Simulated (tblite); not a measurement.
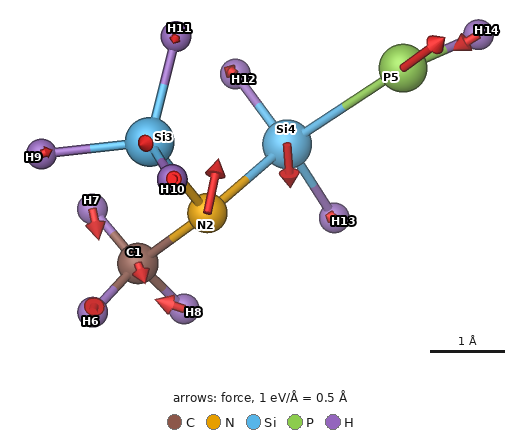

Starting geometry of CH₉NPSi₂ (multiplicity 2) with the computed forces as red arrows. Style: ball-and-stick. Shown from a free direction.

The calculation used GFN2-xTB geometry optimisation, gas phase (tblite). 

**Is this structure relaxed? If not, where do the atoms go?**

It isn't relaxed: the largest force vector, on P5, is 1.98 eV/Å. The final displacements have little in common with the starting forces (cosine between the two patterns 0.20). Over 141 geometry steps the energy falls by 15.7 kcal/mol. The largest move after the best rigid fit is that of H11, 1.16 Å. Largest moves by element: H 1.16 Å, P 0.48 Å, N 0.39 Å, Si 0.13 Å, C 0.06 Å. Near-neighbour distances that change, for instance: Si4–P5 2.154 → 2.220 Å, N2–Si4 1.776 → 1.732 Å, P5–H14 1.414 → 1.388 Å, Si4–H12 1.453 → 1.477 Å. Among the angles between lasting bonds that change: Si4–P5–H14 112.1° → 92.3°, Si3–N2–Si4 114.1° → 128.4°, C1–N2–Si4 106.1° → 114.3°. Cost: 0.78 s on 1 thread of Arm Neoverse V2, on a shared host.
